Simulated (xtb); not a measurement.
# CH9NSi2 ((H3Si)2NMe) at 3 levels

Wanted: a comparison of 3 runs (GFN2-xTB, GFN0-xTB, GFN1-xTB) of CH9NSi2 ((H3Si)2NMe). 

The results are computed with xtb 6.7.1.

10 further runs of the same task are left out: 10 set aside as unsound or not needed.

## Step 1: The molecule

CH9NSi2: 13 atoms, total charge 0, spin state triplet. The shape is that of a GFN2-xTB optimisation. That shape belongs to the parent species and isn't relaxed for this state.

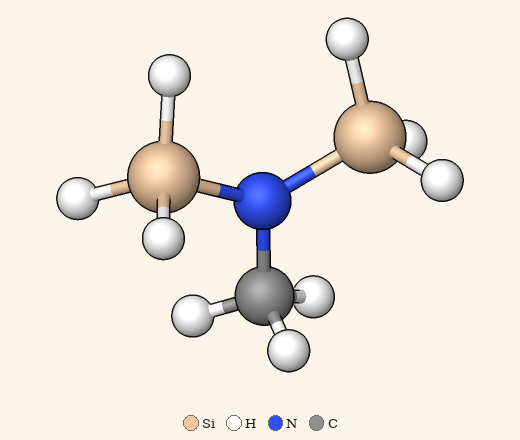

The structure, seen from a chosen angle (silicon light orange, hydrogen white, nitrogen blue, carbon grey).

## Step 2: Energy and gradient at GFN2-xTB (run 1)

File mol.coord:

```
$coord
      0.585115899968      3.169675423357      0.281758165182  si
      2.175887351678      3.503023111741      2.535766794852  h
      1.933246517276      3.944009600184     -1.990580807897  h
     -1.777854338048      4.574837975107      0.634815697046  h
     -0.247251766146      0.024339672485     -0.137496472828  n
     -1.863080986269     -1.038064354779      1.800927894030  c
      1.246935783334     -2.120934115974     -2.117230252769  si
      3.197038657642     -3.578895615645     -0.776545156392  h
      2.360116751568     -0.658323890036     -4.168527961051  h
     -0.715072365558     -3.859992376683     -3.013206100238  h
     -2.794867143799     -2.737702928529      1.106585824058  h
     -3.310686786777      0.321952639852      2.349005161955  h
     -0.789527574869     -1.543925141081      3.494727214054  h
$end
```

Launch:

```console
$ xtb mol.coord --grad --uhf 2 --json > mol.out 2> xtb.err
```

Log:

```text
* xtb version 6.7.1
[...]
          :  # basis functions                  37          :
[...]
          :  # electrons                        26          :
[...]
          :  Hamiltonian                  GFN2-xTB          :
[...]
          :  net charge                          0          :
          :  unpaired electrons                  2          :
[...]
   *** convergence criteria satisfied after 18 iterations ***
[...]
         ::                     SUMMARY                     ::
         :::::::::::::::::::::::::::::::::::::::::::::::::::::
         :: total energy             -12.961034595621 Eh    ::
         :: gradient norm              0.085059020556 Eh/a0 ::
         :: HOMO-LUMO gap              0.829794619262 eV    ::
         ::.................................................::
         :: SCC energy               -13.106542596432 Eh    ::
         :: -> isotropic ES            0.018194636588 Eh    ::
         :: -> anisotropic ES          0.005916845976 Eh    ::
         :: -> anisotropic XC          0.009158353718 Eh    ::
         :: -> dispersion             -0.008686619518 Eh    ::
         :: repulsion energy           0.145508000811 Eh    ::
         :: add. restraining           0.000000000000 Eh    ::
         :: total charge              -0.000000000004 e     ::
         :::::::::::::::::::::::::::::::::::::::::::::::::::::
[...]
        14        1.0000           -0.1810677              -4.9271 (HOMO)
        15        0.0000           -0.1505734              -4.0973 (LUMO)
[...]
          | TOTAL ENERGY              -12.961034595621 Eh   |
          | GRADIENT NORM               0.085059020556 Eh/α |
          | HOMO-LUMO GAP               0.829794619262 eV   |
           -------------------------------------------------
[...]
```

Standard error:

```text
normal termination of xtb
```

Run time: 0.029 s. Hardware: 1 thread of AMD EPYC 9R45 (Zen 5), shared host.

## Step 3: Energy and gradient at GFN0-xTB (run 2)

File geom.xyz:

```xyz
13
CH9NSi2
Si     0.30963000     1.67732000     0.14910000
H      1.15143000     1.85372000     1.34187000
H      1.02303000     2.08708000    -1.05337000
H     -0.94080000     2.42090000     0.33593000
N     -0.13084000     0.01288000    -0.07276000
C     -0.98590000    -0.54932000     0.95301000
Si     0.65985000    -1.12235000    -1.12039000
H      1.69180000    -1.89387000    -0.41093000
H      1.24892000    -0.34837000    -2.20589000
H     -0.37840000    -2.04262000    -1.59452000
H     -1.47898000    -1.44873000     0.58558000
H     -1.75194000     0.17037000     1.24304000
H     -0.41780000    -0.81701000     1.84933000
```

Launch:

```console
$ xtb geom.xyz --uhf 2 --gfn0 --json --grad --parallel 1 > xtb.out 2> xtb.err
```

Log:

```text
* xtb version 6.7.1
[...]
          :  # basis functions                  46          :
[...]
          :  # electrons                        26          :
[...]
 Zeroth order Hamiltonian       ...        0 min,  0.000 sec ( 11.376%)
[...]
         ::                     SUMMARY                     ::
         :::::::::::::::::::::::::::::::::::::::::::::::::::::
         :: total energy             -13.614044030783 Eh    ::
         :: gradient norm              0.092966389526 Eh/a0 ::
         :: HOMO-LUMO gap              0.500674849294 eV    ::
         ::.................................................::
         :: H0 energy                -13.621068243000 Eh    ::
         :: repulsion energy           0.160976931910 Eh    ::
         :: electrostat energy        -0.137653429024 Eh    ::
         :: -> Gsolv                   0.000000000000 Eh    ::
         ::    -> Gsasa                0.000000000000 Eh    ::
         ::    -> Gshift               0.000000000000 Eh    ::
         :: dispersion energy         -0.003641641106 Eh    ::
         :: short-range corr.         -0.012657649564 Eh    ::
         :: add. restraining           0.000000000000 Eh    ::
         :: total charge               0.000000000000 e     ::
         :::::::::::::::::::::::::::::::::::::::::::::::::::::
[...]
        14        0.9999           -0.2416946              -6.5768 (HOMO)
        15        0.0001           -0.2232951              -6.0762 (LUMO)
[...]
          | TOTAL ENERGY              -13.614044030783 Eh   |
          | GRADIENT NORM               0.092966389526 Eh/α |
          | HOMO-LUMO GAP               0.500674849294 eV   |
           -------------------------------------------------
[...]
```

Standard error:

```text
normal termination of xtb
```

Wall time 0.029 s (1 thread of AMD EPYC 9R45 (Zen 5), shared host).

## Step 4: Energy and gradient at GFN1-xTB (run 3)

File xtb.inp:

```
$chrg 0
$spin 2
$end
```

File coord:

```
$coord angs
     0.3096300     1.6773200     0.1491000  Si
     1.1514300     1.8537200     1.3418700  H
     1.0230300     2.0870800    -1.0533700  H
    -0.9408000     2.4209000     0.3359300  H
    -0.1308400     0.0128800    -0.0727600  N
    -0.9859000    -0.5493200     0.9530100  C
     0.6598500    -1.1223500    -1.1203900  Si
     1.6918000    -1.8938700    -0.4109300  H
     1.2489200    -0.3483700    -2.2058900  H
    -0.3784000    -2.0426200    -1.5945200  H
    -1.4789800    -1.4487300     0.5855800  H
    -1.7519400     0.1703700     1.2430400  H
    -0.4178000    -0.8170100     1.8493300  H
$end
```

Launch:

```console
$ xtb --gfn 1 --grad -I xtb.inp --json --parallel 1 -- coord | tee xtb.out
```

Log:

```text
* xtb version 6.7.1
[...]
          :  # basis functions                  46          :
[...]
          :  # electrons                        26          :
[...]
          :  Hamiltonian                  GFN1-xTB          :
[...]
          :  net charge                          0          :
          :  unpaired electrons                  2          :
[...]
   *** convergence criteria satisfied after 13 iterations ***
[...]
         ::                     SUMMARY                     ::
         :::::::::::::::::::::::::::::::::::::::::::::::::::::
         :: total energy             -13.706579071514 Eh    ::
         :: gradient norm              0.083107614436 Eh/a0 ::
         :: HOMO-LUMO gap              0.486243841394 eV    ::
         ::.................................................::
         :: SCC energy               -13.841969181146 Eh    ::
         :: -> electrostatic           0.008602208376 Eh    ::
         :: repulsion energy           0.140194389618 Eh    ::
         :: dispersion energy         -0.004804279985 Eh    ::
         :: halogen bond corr.         0.000000000000 Eh    ::
         :: add. restraining           0.000000000000 Eh    ::
         :: total charge              -0.000000000000 e     ::
         :::::::::::::::::::::::::::::::::::::::::::::::::::::
[...]
        14        0.9999           -0.2010997              -5.4722 (HOMO)
        15        0.0001           -0.1832306              -4.9860 (LUMO)
[...]
          | TOTAL ENERGY              -13.706579071514 Eh   |
          | GRADIENT NORM               0.083107614436 Eh/α |
          | HOMO-LUMO GAP               0.486243841394 eV   |
           -------------------------------------------------
[...]
```

Standard error:

```text
normal termination of xtb
```

It took 0.033 s on 1 thread of AMD EPYC 9R45 (Zen 5), shared host.

## Step 5: The series

```
run     level  energy (Eh)  dipole moment (D)  HOMO energy (eV)  LUMO energy (eV)  wall time
  1  GFN2-xTB   -12.961035               2.93             -4.93             -4.10    0.029 s
  2  GFN0-xTB   -13.614044               4.90             -6.58             -6.08    0.029 s
  3  GFN1-xTB   -13.706579               2.89             -5.47             -4.99    0.033 s
```

## Step 6: Outcome

| quantity | value |
| --- | --- |
| run 3: total energy | -13.70658 Eh |
| run 3: dipole moment | 2.89 D |
| run 3: HOMO energy (partly filled) | -5.47 eV |
| run 3: LUMO energy | -4.99 eV |
| run 3: dispersion energy | -12.61 kJ/mol |
| run 3: largest force on an atom | 2.754 eV/Å |

In words: The dipole moment (its size) runs from 2.89 D (GFN1-xTB) to 4.90 D (GFN0-xTB). Force-field and semi-empirical energies have zeros of their own, so their totals don't compare. All runs together took 0.091 s, the longest 0.033 s.
